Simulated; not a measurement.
Geometry relaxation of Rh (part 1 of 2)

Rh (P6₃/mmc, 2 atoms in the cell), computed with DFT, LDA, PAW with the program's default frozen-core files, scalar-relativistic, no spin polarisation.

Its volume is 0.50 times that of the source entry. It belongs to a series of runs on one base structure; here: shape and atoms relaxed at 0.5 of the volume. Figures and captions count atoms from 1; the log counts them from 0 in places.

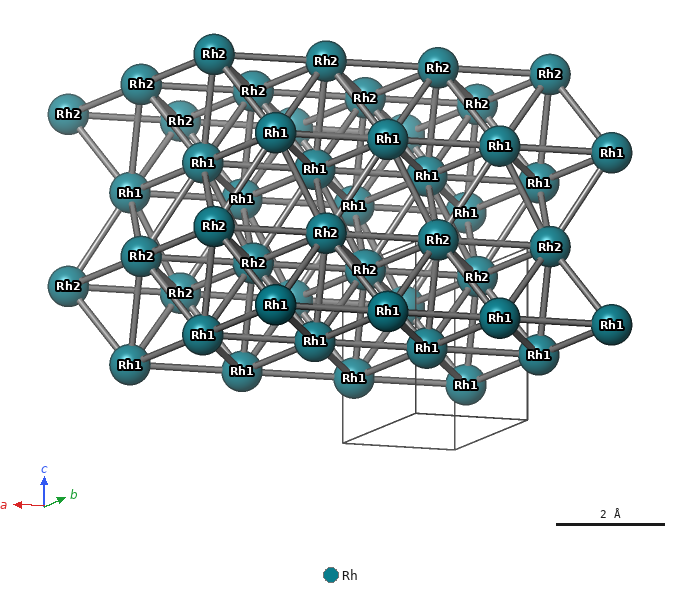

Fig. 1: The input geometry (ball-and-stick view of the cell of the calculation, repeated 4 × 3 × 2, seen at an oblique angle; atoms are numbered from 1 in the order of the input). An atom can appear more than once, as a periodic image.

**Input**
```yaml
crystal:
  lattice:
    - [2.118862997, 0.0, 0.0]
    - [-1.0594314985, 1.8349891825, 0.0]
    - [0.0, 0.0, 3.4155522831]
  atoms:
    - { symbol: Rh, position: [0.3333333333, 0.6666666667, 0.25] }
    - { symbol: Rh, position: [0.6666666667, 0.3333333333, 0.75] }
kpoints:
  mp_grid: { grid: [16, 16, 9] }
scf:
  occupations: { method: fermi_dirac, width: 0.08 }
hamiltonian:
  xc: lda
  pseudopotentials: { kind: paw }
output:
  forces: true
  stress: true
  write_density: true
  write_potential: true
  elf: true
  volumetric_format: npy
relax:
  f_tol: 0.005
  max_steps: 30
  cell: { stress_tol: 0.53, fix: [volume] }
```

Machine: 1 thread of Arm Neoverse V1, 112 GiB of memory available, shared host.

Command:
```bash
dft run input.yaml --threads 1 --pin off --max-ram 2048MiB --backend cpu --events-out ev --progress --plain --runs-dir out
```

**The program's output**
```
Engine: dft, aarch64-unknown-linux-gnu
Pseudopotentials: kind: paw
Pseudopotential: Rh, paw, valence charge 17, recommended cutoff 420 eV (normal), Rh.paw
Functional definition: SPW92
  exchange = slater_x
  correlation = pw_c
Crystal: 2 atoms, lattice volume = 13.280 Å³
Basis set: ecut = 420 eV, 263 PW (Γ)
Bands: 21, of which v1, the nominal top of the filled ones, is band 17 counted from 1 (16 counted from 0)
Symmetry: 24 space group operations
Space group: P63/mmc (ITA 194), of the structure as read, at distance tolerance 2.4e-5 Å
k-points: 150 of 2304
Non-local potential: Rh, projectors of the file, l = 0: 3, l = 1: 2, l = 2: 2, l = 3: 1
PAW form: soft (Blöchl's): semilocal exchange-correlation on the pseudo side does not see the compensation charge
PAW frozen core: Rh, regenerated for the run's functional, and the local potential with it (the file was generated under x = pbe(κ = 0.804, μ = 0.2195149727645171), c = pbe(β = 0.06672455060314922))
PAW one-centre angular grid: Rh, 590 points (default); XC on 64 Gauss nodes
Initial density: superposition of atomic densities (neutral atoms: chi_scale 0, normalization atom), corrected by the library's trained network
Initial wavefunctions: pseudopotential atomic-orbital guess
Functional: x = slater, c = lda
SCF iter   1: F=—  HF=-12542.265240 eV  |F-HF|=—  |Δ(HF+E_count)|=         —  Δρ=6.23e-1  dr2=2.66e1  ethr=1.77e-3  ⟨swp⟩=6.0  Hψ=15891  notcnv=0
preconditioner: auto → none  [metal: Δε(μ)=0.006 eV  Ē_g=34.480 eV  σ=0.080 eV  W_gap=0.02  n_scr=2 (ndim 8)  ℏωp=55.8 eV  f_vac=0.000  D(μ)=1.29/eV (n_scr^D=22)  sad-step TF]
SCF iter   2: F=—  HF=-12535.819843 eV  |F-HF|=—  |Δ(HF+E_count)|=    6.45e0  Δρ=3.53e-1  dr2=8.33e0  ethr=1.77e-3  ⟨swp⟩=3.1  Hψ=8060  notcnv=0
SCF iter   3: F=—  HF=-12532.707692 eV  |F-HF|=—  |Δ(HF+E_count)|=    3.11e0  Δρ=2.23e-2  dr2=1.80e-2  ethr=1.77e-3  ⟨swp⟩=3.7  Hψ=8440  notcnv=0
SCF iter   4: F=—  HF=-12532.744233 eV  |F-HF|=—  |Δ(HF+E_count)|=   3.65e-2  Δρ=3.64e-3  dr2=7.74e-4  ethr=5.29e-5  ⟨swp⟩=2.0  Hψ=7390  notcnv=0  defer=1
SCF iter   5: F=—  HF=-12532.743970 eV  |F-HF|=—  |Δ(HF+E_count)|=   2.63e-4  Δρ=4.03e-4  dr2=8.94e-6  ethr=2.28e-6  ⟨swp⟩=2.0  Hψ=5181  notcnv=0  defer=1
SCF iter   6: F=—  HF=-12532.743968 eV  |F-HF|=—  |Δ(HF+E_count)|=   1.42e-6  Δρ=7.52e-5  dr2=3.46e-7  ethr=2.63e-8  ⟨swp⟩=2.0  Hψ=5713  notcnv=0  defer=1
SCF iter   7: F=-12532.743968 eV  HF=-12532.743968 eV  |F-HF|=1.05e-9  |Δ(HF+E_count)|=   9.93e-8  Δρ=7.09e-6  dr2=2.02e-9  ethr=2.94e-10  ⟨swp⟩=10.2  Hψ=21676  notcnv=0
SCF 1 converged in 7 iterations: F = -12532.743968 eV  dr2 = 2.02e-9
  greatest PAW one-centre occupation: 1.007 electrons in one spin orbital (limit 2), on the Rh atom at site 1 (counted from 0), in its partial waves of l = 1
relax step   1: F+E_penalty+E_count = -12532.74396836 eV  Δ(F+E_penalty+E_count) = +0.000e0 eV  max|allowed force component| = 1.850e-17 eV/Å  Δτ_max = 0.0000 Å  P = +1119.400 GPa  Ω = 13.280 Å³  fix = [volume]  reactions: volume +1119.400 GPa  (7 SCF iters, accepted)
Initial density: handed on by an earlier stage of this run
Initial wavefunctions: those handed on with the density
iter 1 solved again at ethr=8.66e-7 eV; its pass at ethr=3.10e-3 eV (dr2=2.94e-4 eV) is discarded
SCF iter   1: F=—  HF=-12532.758158 eV  |F-HF|=—  |Δ(HF+E_count)|=         —  Δρ=3.49e-3  dr2=2.90e-4  ethr=8.66e-7  ⟨swp⟩=2.5  Hψ=19717  notcnv=0
preconditioner: auto → none  [metal: Δε(μ)=0.016 eV  Ē_g=33.370 eV  σ=0.080 eV  W_gap=0.05  n_scr=2 (ndim 8)  ℏωp=55.8 eV  f_vac=0.000  D(μ)=1.15/eV (n_scr^D=22)]
SCF iter   2: F=—  HF=-12532.758058 eV  |F-HF|=—  |Δ(HF+E_count)|=   9.93e-5  Δρ=1.42e-3  dr2=3.57e-5  ethr=8.52e-7  ⟨swp⟩=1.9  Hψ=4976  notcnv=0
SCF iter   3: F=—  HF=-12532.758046 eV  |F-HF|=—  |Δ(HF+E_count)|=   1.30e-5  Δρ=1.91e-4  dr2=4.84e-7  ethr=1.05e-7  ⟨swp⟩=2.2  Hψ=5724  notcnv=0
iter 4 did not close the SCF: its close was put off for the readings that it lacked (scf_convergence_deferred on its scf_iter line)
SCF iter   4: F=-12532.758046 eV  HF=-12532.758046 eV  |F-HF|=7.29e-9  |Δ(HF+E_count)|=   3.37e-8  Δρ=1.52e-5  dr2=1.18e-8  ethr=1.42e-9  ⟨swp⟩=2.5  Hψ=5732  notcnv=0
iter 5 did not close the SCF: its close was put off for the readings that it lacked (scf_convergence_deferred on its scf_iter line)
SCF iter   5: F=-12532.758046 eV  HF=-12532.758046 eV  |F-HF|=5.64e-11  |Δ(HF+E_count)|=   3.39e-9  Δρ=2.73e-6  dr2=2.05e-10  ethr=3.47e-11  ⟨swp⟩=2.0  Hψ=5317  notcnv=0
SCF iter   6: F=-12532.758046 eV  HF=-12532.758046 eV  |F-HF|=7.28e-12  |Δ(HF+E_count)|=  8.73e-11  Δρ=4.37e-7  dr2=4.49e-12  ethr=1.00e-12  ⟨swp⟩=5.4  Hψ=17225  notcnv=0
SCF 2 converged in 6 iterations: F = -12532.758046 eV  dr2 = 4.49e-12
relax step   2: F+E_penalty+E_count = -12532.75804555 eV  Δ(F+E_penalty+E_count) = -1.408e-2 eV  max|allowed force component| = 1.850e-17 eV/Å  Δτ_max = 0.0000 Å  P = +1118.695 GPa  Ω = 13.280 Å³  energy of the carried Pulay correction = -5.539e-5 eV  fix = [volume]  reactions: volume +1118.695 GPa  (6 SCF iters, dr2 threshold 2.00e-7 eV, accepted)
iter 1 solved again at ethr=3.89e-8 eV; its pass at ethr=3.10e-3 eV (dr2=1.32e-5 eV) is discarded
SCF iter   1: F=—  HF=-12532.758745 eV  |F-HF|=—  |Δ(HF+E_count)|=         —  Δρ=6.50e-4  dr2=9.44e-6  ethr=3.89e-8  ⟨swp⟩=3.0  Hψ=17632  notcnv=0
preconditioner: auto → none  [metal: Δε(μ)=0.026 eV  Ē_g=33.370 eV  σ=0.080 eV  W_gap=0.08  n_scr=2 (ndim 8)  ℏωp=55.8 eV  f_vac=0.000  D(μ)=1.13/eV (n_scr^D=22)]
SCF iter   2: F=—  HF=-12532.758742 eV  |F-HF|=—  |Δ(HF+E_count)|=   3.17e-6  Δρ=2.71e-4  dr2=1.27e-6  ethr=2.78e-8  ⟨swp⟩=1.5  Hψ=3986  notcnv=0
iter 3 did not close the SCF: its close was put off for the readings that it lacked (scf_convergence_deferred on its scf_iter line)
SCF iter   3: F=-12532.758742 eV  HF=-12532.758742 eV  |F-HF|=7.64e-11  |Δ(HF+E_count)|=   3.52e-7  Δρ=3.15e-5  dr2=1.37e-8  ethr=3.73e-9  ⟨swp⟩=2.1  Hψ=5678  notcnv=0
iter 4 did not close the SCF: its close was put off for the readings that it lacked (scf_convergence_deferred on its scf_iter line)
SCF iter   4: F=-12532.758742 eV  HF=-12532.758742 eV  |F-HF|=8.91e-11  |Δ(HF+E_count)|=  3.78e-10  Δρ=1.94e-6  dr2=1.66e-10  ethr=4.02e-11  ⟨swp⟩=2.6  Hψ=5308  notcnv=0
iter 5 did not close the SCF: its close was put off for the readings that it lacked (scf_convergence_deferred on its scf_iter line)
SCF iter   5: F=-12532.758742 eV  HF=-12532.758742 eV  |F-HF|=1.82e-12  |Δ(HF+E_count)|=  5.09e-11  Δρ=4.00e-7  dr2=5.85e-12  ethr=1.00e-12  ⟨swp⟩=2.7  Hψ=5589  notcnv=0
SCF iter   6: F=-12532.758742 eV  HF=-12532.758742 eV  |F-HF|=3.64e-12  |Δ(HF+E_count)|=  7.28e-12  Δρ=9.90e-8  dr2=3.08e-13  ethr=1.00e-12  ⟨swp⟩=5.3  Hψ=14440  notcnv=0
SCF 3 converged in 6 iterations: F = -12532.758742 eV  dr2 = 3.08e-13
relax step   3: F+E_penalty+E_count = -12532.75874175 eV  Δ(F+E_penalty+E_count) = -6.962e-4 eV  max|allowed force component| = 2.776e-17 eV/Å  Δτ_max = 0.0000 Å  P = +1118.771 GPa  Ω = 13.280 Å³  energy of the carried Pulay correction = -4.568e-5 eV  fix = [volume]  reactions: volume +1118.771 GPa  (6 SCF iters, dr2 threshold 2.00e-7 eV, accepted)
Initial wavefunctions: pseudopotential atomic-orbital guess (no wavefunctions were taken with the density)
iter 1 solved again at ethr=5.21e-9 eV; its pass at ethr=3.10e-3 eV (dr2=1.77e-6 eV) is discarded
SCF iter   1: F=—  HF=-12532.758801 eV  |F-HF|=—  |Δ(HF+E_count)|=         —  Δρ=3.48e-4  dr2=3.47e-7  ethr=5.21e-9  ⟨swp⟩=4.8  Hψ=26234  notcnv=0
preconditioner: auto → none  [metal: Δε(μ)=0.027 eV  Ē_g=33.370 eV  σ=0.080 eV  W_gap=0.08  n_scr=2 (ndim 8)  ℏωp=55.8 eV  f_vac=0.000  D(μ)=1.13/eV (n_scr^D=22)]
SCF iter   2: F=—  HF=-12532.758803 eV  |F-HF|=—  |Δ(HF+E_count)|=   2.18e-6  Δρ=1.74e-4  dr2=8.59e-8  ethr=1.02e-9  ⟨swp⟩=1.3  Hψ=3208  notcnv=0
iter 3 did not close the SCF: its close was put off for the readings that it lacked (scf_convergence_deferred on its scf_iter line)
SCF iter   3: F=-12532.758804 eV  HF=-12532.758804 eV  |F-HF|=4.00e-11  |Δ(HF+E_count)|=   7.03e-7  Δρ=1.43e-6  dr2=7.83e-11  ethr=2.53e-10  ⟨swp⟩=1.2  Hψ=3195  notcnv=0
iter 4 did not close the SCF: its close was put off for the readings that it lacked (scf_convergence_deferred on its scf_iter line)
SCF iter   4: F=-12532.758804 eV  HF=-12532.758804 eV  |F-HF|=3.64e-12  |Δ(HF+E_count)|=  1.56e-10  Δρ=3.27e-7  dr2=3.55e-12  ethr=1.00e-12  ⟨swp⟩=2.8  Hψ=5822  notcnv=0
iter 5 did not close the SCF: its close was put off for the readings that it lacked (scf_convergence_deferred on its scf_iter line)
SCF iter   5: F=-12532.758804 eV  HF=-12532.758804 eV  |F-HF|=1.82e-12  |Δ(HF+E_count)|=  3.64e-12  Δρ=7.57e-8  dr2=1.29e-13  ethr=1.00e-12  ⟨swp⟩=1.0  Hψ=3150  notcnv=0
iter 6 did not close the SCF: its close was put off for the readings that it lacked (scf_convergence_deferred on its scf_iter line)
SCF iter   6: F=-12532.758804 eV  HF=-12532.758804 eV  |F-HF|=0.00e0  |Δ(HF+E_count)|=  3.64e-12  Δρ=7.48e-9  dr2=3.75e-15  ethr=1.00e-12  ⟨swp⟩=1.0  Hψ=3150  notcnv=0
SCF iter   7: F=-12532.758804 eV  HF=-12532.758804 eV  |F-HF|=3.64e-12  |Δ(HF+E_count)|=    0.00e0  Δρ=1.92e-9  dr2=2.49e-16  ethr=1.00e-12  ⟨swp⟩=4.0  Hψ=11722  notcnv=0
SCF 4 converged in 7 iterations: F = -12532.758804 eV  dr2 = 2.49e-16
relax step   4: F+E_penalty+E_count = -12532.75880397 eV  Δ(F+E_penalty+E_count) = -6.222e-5 eV  max|allowed force component| = 4.626e-17 eV/Å  Δτ_max = 0.0000 Å  P = +1118.782 GPa  Ω = 13.280 Å³  fix = [volume]  reactions: volume +1118.782 GPa  stress off target by 6.92e-2 GPa on what of the cell is left free  SCF on the basis re-selected at this cell (its energy is not comparable with the rows above)  (7 SCF iters)
```

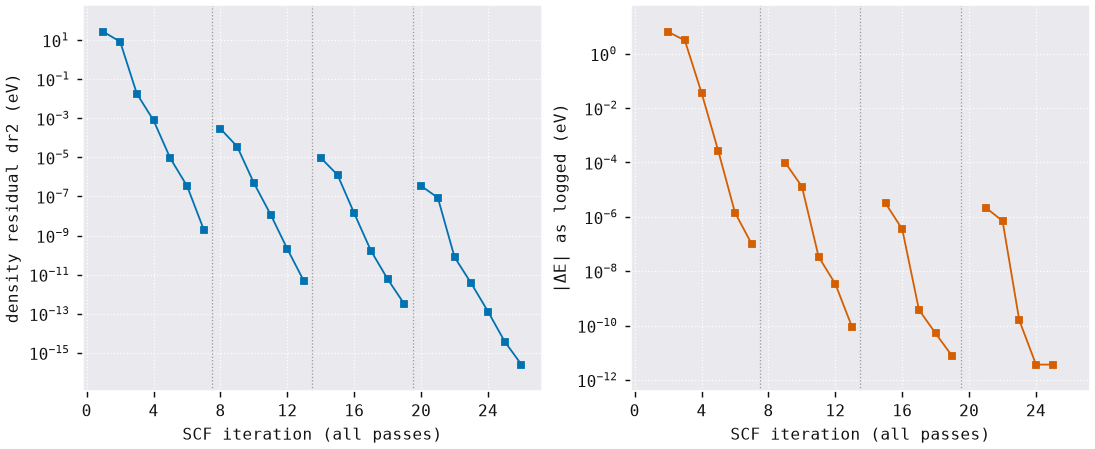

Fig. 2: Convergence of the self-consistent field: density residual dr2 and size of the energy change against the SCF iteration. The dotted lines part the SCF passes of the relaxation: geometry steps, rejected trials and re-solves on a re-selected basis. The passes take 7, 6, 6 and 7 iterations.

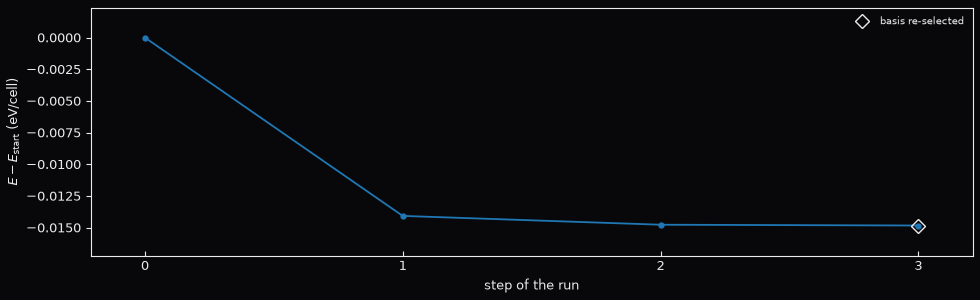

Fig. 3: Progress of the relaxation, step by step (the first geometry is step 0 here and step 1 in the log).

Time and hardware: the run behind this (2 atoms in its input) took 14 s of wall time on one thread of Arm Neoverse V1. The machine was shared, and the program was a development build.
